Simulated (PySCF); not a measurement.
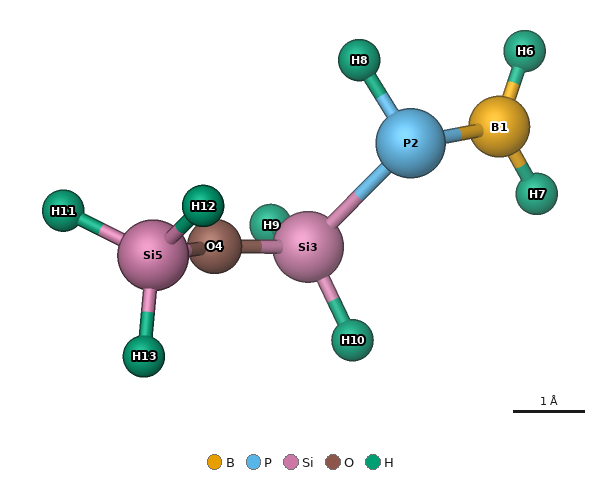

The structure as given in the input (ball-and-stick view, seen at a tilt; atoms are numbered from 1 in the order of the input). Bond lengths as drawn: B–H 1.17 Å, B–P 1.82 Å, H–P 1.38 Å, H–Si 1.46 Å, O–Si 1.61 to 1.63 Å and P–Si 2.23 Å.

## Excited-state calculation of BSi2PH8O

BSi2PH8O, computed with TDDFT PBE0/def2-SVPD, vertical, gas phase, core orbitals frozen in the response (PySCF 2.14.0).

The geometry comes from this level: GFN2-xTB.

### Input
```
{"job": {"kind": "uv", "xc": "PBE0", "basis": "def2-SVPD", "nstates": 6, "ntriplets": 2}, "charge": 0, "multiplicity": 1}
B      3.094365     0.340473    -0.027259
P      1.362573     0.771394     0.347338
Si     0.145473    -0.854783    -0.560931
O     -1.394835    -0.377412    -0.596607
Si    -2.807120     0.164679    -0.000832
H      3.841016     1.136301    -0.444749
H      3.474312    -0.723233     0.281601
H      1.093436     1.840283    -0.485181
H      0.426841    -1.159382    -1.965565
H      0.265862    -2.024713     0.309098
H     -3.522896     0.621945    -1.188431
H     -2.534819     1.242993     0.945585
H     -3.448596    -0.978058     0.645709
```

The first line tells a small driver script what to run in PySCF; the rest is the geometry in Å.

Machine: 1 CPU thread, shared host.

Run as:
```bash
OMP_NUM_THREADS=1 python <driver script> task.json out
```

### The program's output
```
coarse grid: 12008 points
cycle   1  E = -1024.1891339079  dE =  2.904e-01  |g| = 7.078e-01  |ddm| = 4.289e+00
cycle   2  E = -1023.9960645830  dE =  1.931e-01  |g| = 1.216e+00  |ddm| = 1.905e+00
cycle   3  E = -1024.2851982159  dE = -2.891e-01  |g| = 7.929e-02  |ddm| = 1.189e+00
cycle   4  E = -1024.2864631794  dE = -1.265e-03  |g| = 4.294e-02  |ddm| = 2.222e-01
cycle   5  E = -1024.2871661269  dE = -7.029e-04  |g| = 8.203e-03  |ddm| = 8.656e-02
cycle   6  E = -1024.2871885103  dE = -2.238e-05  |g| = 1.823e-03  |ddm| = 1.911e-02
cycle   7  E = -1024.2871897567  dE = -1.246e-06  |g| = 4.496e-04  |ddm| = 4.961e-03
final grid: 101176 points
cycle   8  E = -1024.4150276663  dE = -1.587e-05  |g| = 6.138e-03  |ddm| = 6.247e-02
cycle   9  E = -1024.4150164709  dE =  1.120e-05  |g| = 9.627e-03  |ddm| = 1.666e-02
cycle  10  E = -1024.4150357674  dE = -1.930e-05  |g| = 5.815e-04  |ddm| = 1.015e-02
cycle  11  E = -1024.4150358537  dE = -8.636e-08  |g| = 1.366e-04  |ddm| = 1.123e-03
cycle  12  E = -1024.4150358601  dE = -6.356e-09  |g| = 5.812e-05  |ddm| = 3.762e-04
cycle  13  E = -1024.4150358614  dE = -1.290e-09  |g| = 9.958e-06  |ddm| = 1.177e-04
cycle  14  E = -1024.4150358614  dE = -3.365e-11  |g| = 2.906e-06  |ddm| = 2.960e-05
```

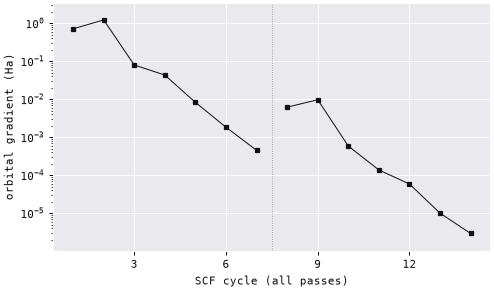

Convergence of the self-consistent field: orbital gradient against the SCF cycle. The dotted line marks the change from a coarse to the final integration grid. The first 7 cycles use a coarse grid, the final grid takes over at cycle 8, and the field converges after 14 cycles in all.

```
converged SCF energy = -1024.4150358614

Static polarisability (au): isotropic 97.929, principal 80.355 90.613 122.819

Singlet excitations
state   eV       nm        f      main configurations
  1   4.8778    254.2   0.07761   H->L 0.87
  2   5.4582    227.2   0.06936   H-1->L 0.81
  3   6.0312    205.6   0.00073   H-3->L 0.58, H-4->L 0.24, H-2->L 0.15
  4   6.0745    204.1   0.09233   H->L+1 0.86
  5   6.1496    201.6   0.01976   H-2->L 0.76, H-3->L 0.12
  6   6.6888    185.4   0.01468   H->L+2 0.78, H-1->L+1 0.10

Triplet excitations (Tamm-Dancoff, eV): 3.5303 4.8517
```

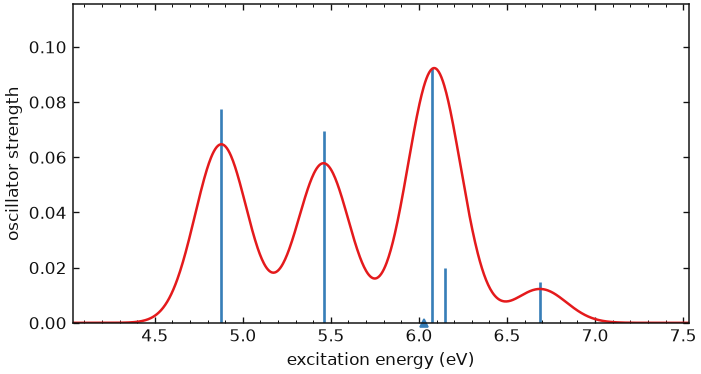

Computed excitations as sticks (degenerate states added up, dark ones marked on the axis), with a Gaussian envelope of 0.35 eV full width at half maximum, scaled to the tallest. Of the 6 states the lowest lies at 4.88 eV (f = 0.078); the strongest line is at 6.07 eV, or 204 nm (f = 0.092).

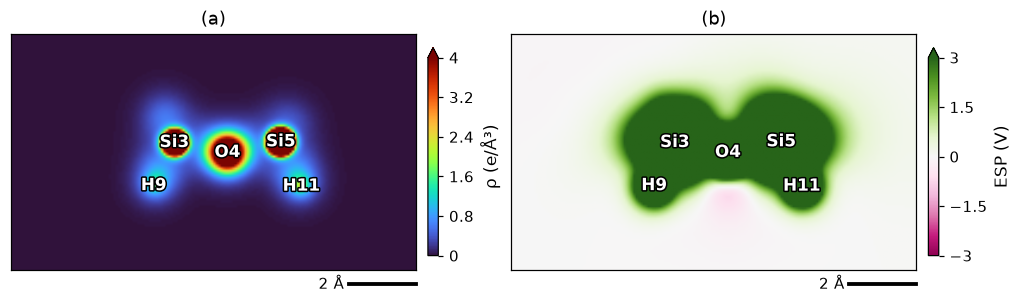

(a) electron density; (b) electrostatic potential on the plane of atoms O4, Si5 and H11. Atoms in the plane: Si, O and H. Si–O (1.61 Å): ρ at the midpoint is about 1.1 e/Å³. Si–H (1.46 Å): ρ at the midpoint is about 0.81 e/Å³.

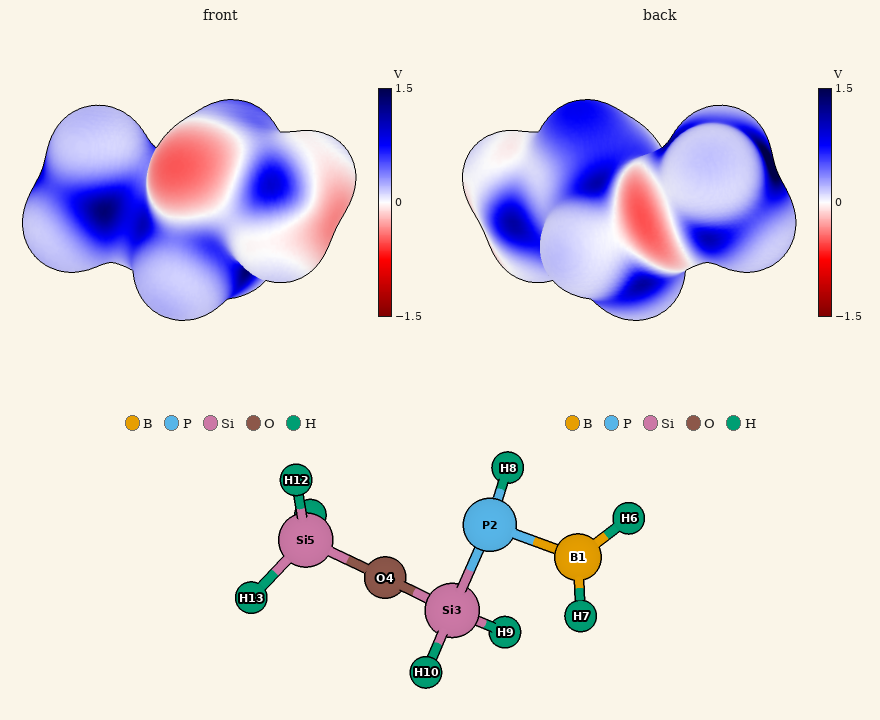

The molecular electrostatic potential painted on the density surface at 0.002 e/bohr³, seen at a tilt and from behind; red is negative and blue positive. The bare structure is drawn below in the same view.

### Results in brief

| quantity | value |
| --- | --- |
| outcome | converged |
| total energy | −1024.415036 hartree |
| HOMO | −7.54 eV |
| LUMO | −1.75 eV |
| dipole moment | 0.93 D |
| mean polarisability | 97.93 a.u. |
| lowest singlet excitation | 4.88 eV |
| wall time | 23 s |
| peak memory | 0.73 GiB |

Hardware: one thread of Arm Neoverse V2. The machine was shared with other jobs.
